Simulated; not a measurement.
# Single-point calculation of BN2H2SOF

- system: BN2H2SOF
- method: B3LYP/6-31G*, RKS, dispersion D3(BJ)

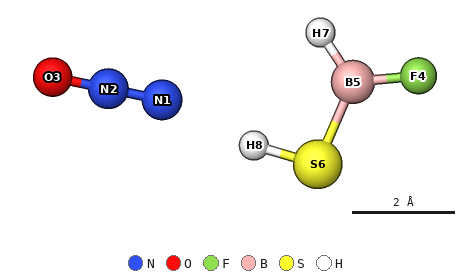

**Figure 1.** The structure (ball-and-stick view, seen on its broad side; atoms are numbered from 1 in the order of the input). Bond lengths as drawn: B–F 1.32 Å, B–H 1.17 Å, B–S 1.78 Å, H–S 1.33 Å, N–N 1.11 Å and N–O 1.15 Å.

Key numbers

```tsv
quantity	value
outcome	converged
total energy	−708.822143 hartree
SCF energy	−708.813516 hartree
dispersion energy	−0.008627 hartree
basis functions	98
SCF solution under orbital rotations	stable
hardware	1 thread of Intel Xeon @ 2.50GHz (Skylake/Cascade Lake), 189 GiB of memory available, shared host
wall time	5.7 s
peak memory	0.18 GiB
```

Input
```yaml
basis:
  gaussian:
    orbitals: "6-31G*"
crystal:
  periodic: [false, false, false]
  atoms:
    - {symbol: N, position_ang: [-0.501760, -1.492420, -0.980940]}
    - {symbol: "N", position_ang: [-1.004710, -2.452510, -1.205110]}
    - {symbol: O, position_ang: [-1.526630, -3.446690, -1.440130]}
    - {symbol: F, position_ang: [0.614130, 2.701020, 1.715860]}
    - {symbol: B, position_ang: [0.317490, 1.672580, 0.949890]}
    - {symbol: S, position_ang: [1.636430, 0.804970, 0.137810]}
    - {symbol: H, position_ang: [-0.808130, 1.372300, 0.837330]}
    - {symbol: H, position_ang: [0.886700, -0.101090, -0.476760]}
hamiltonian:
  xc: {name: B3LYP}
  dispersion: d3bj
```

Launched with:
```bash
dft run run.yaml --threads 1 --pin off --max-ram 2610MiB --events-out events.jsonl --progress --plain --runs-dir runs
```

The program's output
```
Functional definition: B3LYP
  name "B3LYP"
  parameter a0 = 0.2
  parameter ax = 0.72
  parameter ac = 0.81
  exchange = (1 - a0 - ax)*slater_x + ax*b88_x + a0*exact_x
  correlation = (1 - ac)*vwn_rpa_c + ac*lyp_c
899 factors; integrals over basis functions are off by at most 6.3e-4 eV
mean field evaluation 1: about -19284.4264 eV, gradient 4.3e1 eV
mean field evaluation 2: about -19281.1353 eV, gradient 6.3e1 eV
mean field evaluation 4: about -19287.3963 eV, gradient 8.8e0 eV
mean field evaluation 8: about -19287.7975 eV, gradient 4.9e-1 eV
mean field evaluation 16: about -19287.7981 eV, gradient 1.5e-4 eV
mean field -19287.79814173 eV, -708.8135079695 hartree, gradient 2.7e-5 eV, S^2 0.000000; 0 other end points of the search recorded, 0 dependent functions left out
reference -19287.79835675 eV, -708.8135158714 hartree; 27, 27 occupied and 71, 71 virtual orbitals, 899 factors
Total energy: -19288.03310969 eV, -708.8221428828 hartree
```
